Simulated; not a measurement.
CHBClF$_{2}$N (SMILES N=C(F)B(F)Cl)

Input

```
crystal:
  periodic: [false, false, false]
  atoms:
    - {symbol: N, position_ang: [0.889016, -1.240689, 0.174868]}
    - {symbol: C, position_ang: [-0.085078, -0.459491, 0.145105]}
    - {symbol: F, position_ang: [-1.328382, -0.833554, 0.511334]}
    - {symbol: B, position_ang: [0.051034, 1.045163, -0.326206]}
    - {symbol: F, position_ang: [1.223692, 1.482543, -0.698738]}
    - {symbol: Cl, position_ang: [-1.318710, 2.110586, -0.355111]}
    - {symbol: H, position_ang: [0.629527, -2.172459, 0.503047]}
basis:
  gaussian: {orbitals: def2-TZVPP}
hamiltonian: {xc: pbe0, dispersion: d4}
output: {orbitals: {seedname: orbitals}}
```

Command:

```sh
dft run in.yaml --threads 4 --pin off --events-out ev --progress --plain --max-ram 10444MiB
```

Geometry: PBE0-D4/def2-TZVP.

Level of theory: RKS PBE0-D4/def2-TZVPP.

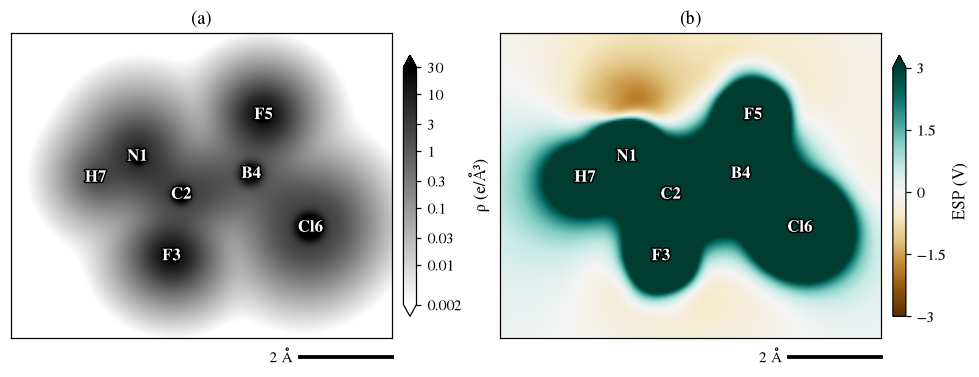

Figure 1. (a) total electron density; (b) electrostatic potential on the molecular plane.

> Describe what can be read from this map.

Atoms in the plane: N, C, F, B, Cl and H. C–N (1.25 Å): ρ is about 3 e/Å³ halfway. B–F (1.31 Å): ρ at the midpoint is about 2.3 e/Å³. C–F (1.35 Å): ρ is about 2.3 e/Å³ halfway, with its minimum of 1.8 e/Å³ about 0.5 Å from C. C–B (1.58 Å): ρ at the midpoint is about 1.5 e/Å³. B–Cl (1.74 Å): ρ at the midpoint is about 1.4 e/Å³. In this plane, outside the dense part of the molecule, the potential is most negative (−1.8 V) near N1.

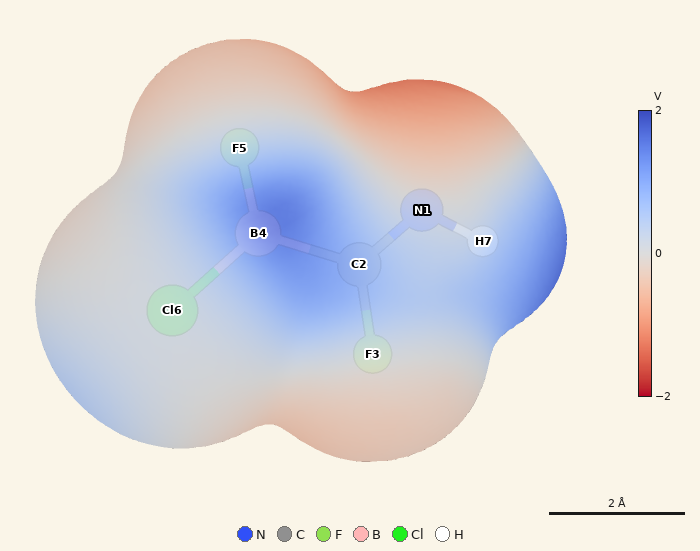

Figure 2. The molecular electrostatic potential painted on the density surface at 0.001 e/bohr³, seen across its widest extent; red is negative and blue positive.

> Describe the electrostatic potential map.

The most negative region (about −1.2 V) lies over N1, the most positive (about +1.6 V) over B4 and H7. Cl6 shows a σ-hole: about +0.5 V at the tip opposite its bond, against about 0.0 V on its flanks. N1 is a likely acceptor of a hydrogen bond.

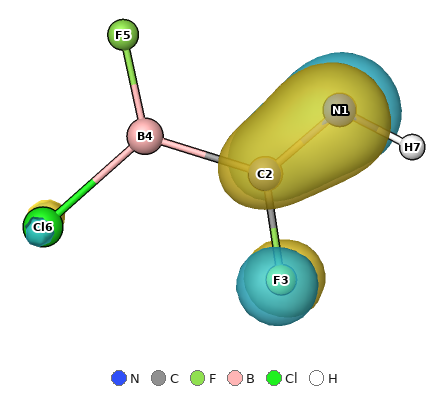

Figure 3. The HOMO−1 at ±0.2 Å⁻³ᐟ² (yellow and cyan are the two phases), seen at a tilt.

> Describe this orbital and give its energy.

By Hirshfeld shares it lies mainly on N1 (about 45 %), C2 (about 25 %), F3 (about 15 %) and Cl6 (about 5 %); it changes sign across the molecular plane (π type); π-bonding across N1–C2; π-antibonding (a node) across C2–F3. Its energy is −9.79 eV.

The PBE0-D4/def2-TZVPP single point behind this (7 atoms in its input) took 0.9 s of wall time on 4 threads of AMD EPYC 9R45. The host was shared, and the program was a development build.
